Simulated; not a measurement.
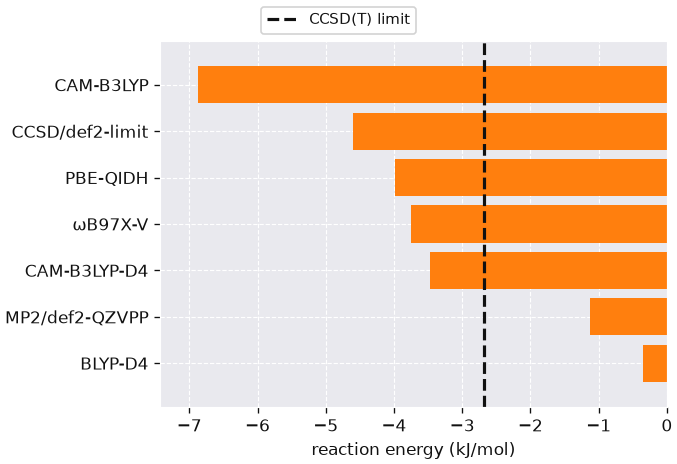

Electronic reaction energy of C₂H₅ClSi (CC[Si]Cl) [singlet] + CH₄ (C) → CH₃ClSi (C[Si]Cl) [singlet] + C₂H₆ (CC) (SMILES in brackets) at several levels (functionals in def2-TZVPP unless a basis is named), isolated molecules at PBE0-D4 triple-zeta geometries, minima by their frequencies, no zero-point or thermal terms. The line is frozen-core CCSD(T) at the basis limit (MP2 extrapolated from triple and quadruple zeta, plus CCSD(T) less MP2 in a smaller set). PBE-QIDH holds a correlation term that converges slowly with the basis, so part of the distance to the limit is basis error. No dispersion term is added to CAM-B3LYP and PBE-QIDH. The distance of MP2/def2-QZVPP to the limit includes basis error.

Q: Which level comes closest to the line (CCSD(T) limit), and which misses most?

A: Closest CAM-B3LYP-D4 (−3.5 kJ/mol), against −2.7 kJ/mol; farthest CAM-B3LYP (−6.9 kJ/mol).

Q: Give the values.

A:
```
          level  kJ/mol  less CCSD(T) limit
      CAM-B3LYP    −6.9                −4.2
CCSD/def2-limit    −4.6                −1.9
       PBE-QIDH    −4.0                −1.3
        ωB97X-V    −3.8                −1.1
   CAM-B3LYP-D4    −3.5                −0.8
 MP2/def2-QZVPP    −1.1                 1.6
        BLYP-D4    −0.3                 2.3
  CCSD(T) limit    −2.7                 0.0
```

Caveats: one conformer of each flexible molecule.
